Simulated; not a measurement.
## Electronic structure of CH7ClO2Si2 in real space

The calculation's input:

```
crystal:
  periodic: [false, false, false]
  atoms:
    - { symbol: O, position_ang: [-2.171, -1.5958, 0.4005] }
    - { symbol: C, position_ang: [-0.9138, -1.2172, -0.0979] }
    - { symbol: Si, position_ang: [-0.3704, 0.5744, 0.0363] }
    - { symbol: O, position_ang: [-0.3517, 1.1277, 1.6218] }
    - { symbol: Si, position_ang: [1.8111, 0.6926, -0.8264] }
    - { symbol: Cl, position_ang: [-1.6229, 1.8017, -0.9894] }
    - { symbol: H, position_ang: [-2.3851, -0.996, 1.1724] }
    - { symbol: H, position_ang: [-0.1677, -1.8368, 0.4395] }
    - { symbol: H, position_ang: [-0.8733, -1.5057, -1.105] }
    - { symbol: H, position_ang: [0.2101, 0.7498, 2.2857] }
    - { symbol: H, position_ang: [2.6948, -0.1408, 0.0534] }
    - { symbol: H, position_ang: [1.8801, 0.1915, -2.1858] }
    - { symbol: H, position_ang: [2.2802, 2.1198, -0.7902] }
basis:
  gaussian: { orbitals: def2-SVP }
hamiltonian:
  xc: { name: BHLYP }
  dispersion: d4
relax:
  f_tol: 0.015
  max_steps: 40
output:
  orbitals: {}
```

Run with:

```sh
dft run input.yaml --threads 2 --pin off --max-ram 3072MiB --backend cpu --events-out ev --progress --plain --runs-dir out
```

The fields are those of the relaxed geometry.

The calculation used RKS BHLYP-D4/def2-SVP.

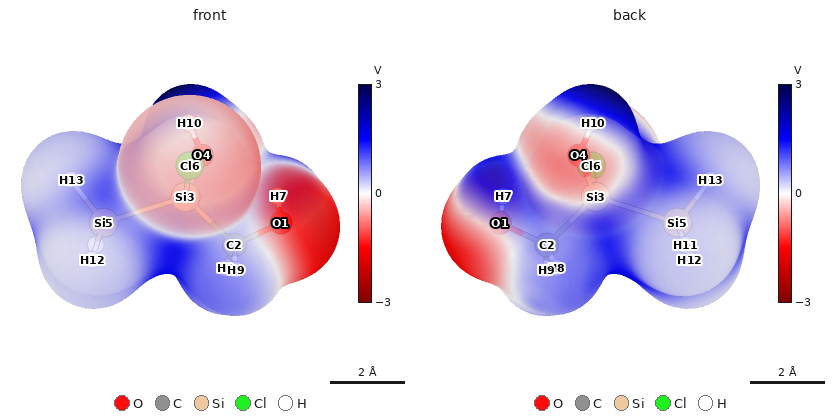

Figure 1. The molecular electrostatic potential painted on the density surface at 0.002 e/bohr³, seen from the front and from behind; the colour scale runs from red (negative) to blue (positive).

> Describe the electrostatic potential map.

The most negative region (about −1.8 V) lies over O1, the most positive (about +2.9 V) over H10. O1 is a likely acceptor of a hydrogen bond.

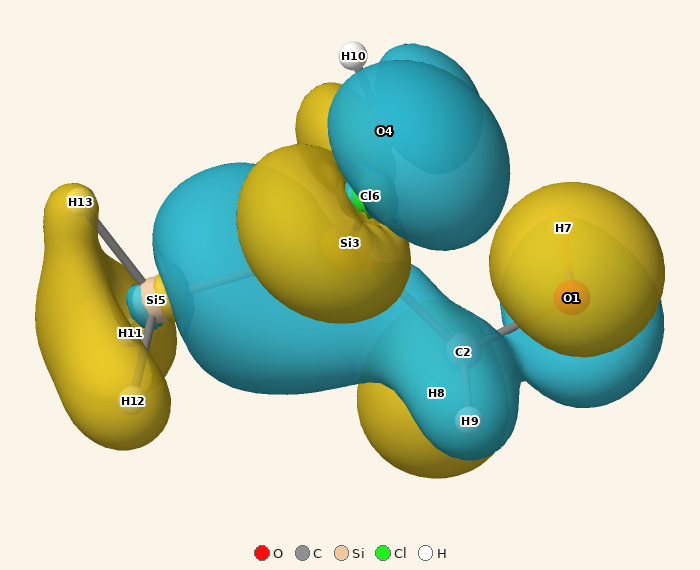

Figure 2. The HOMO−1 at ±0.06 Å⁻³ᐟ² (yellow and cyan are the two phases), seen across its widest extent.

> Describe this orbital and give its energy.

By Hirshfeld shares it lies mainly on O1 (about 30 %), Cl6 (about 20 %), Si5 (about 15 %), Si3 (about 10 %) and C2 (about 5 %). Its energy is −9.61 eV.

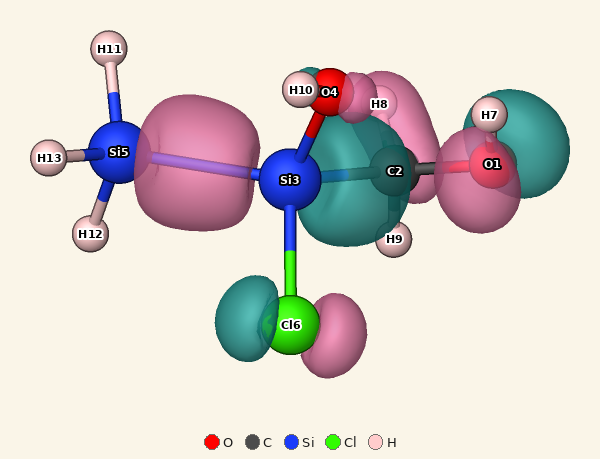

Figure 3. The HOMO at ±0.15 Å⁻³ᐟ² (teal and pink are the two phases), seen from one side.

> Where does this orbital lie, and at what energy?

By Hirshfeld shares it lies mainly on O1 (about 25 %), C2 (about 15 %), Si3 (about 15 %), Si5 (about 15 %) and Cl6 (about 10 %). Its energy is −8.61 eV.

Run time: the BHLYP-D4/def2-SVP relaxation behind this (13 atoms in its input) took 94 s on 2 threads of Intel Xeon Platinum 8259CL (Skylake/Cascade Lake), with a peak memory of 0.37 GiB. The host was shared, and the program was a development build.
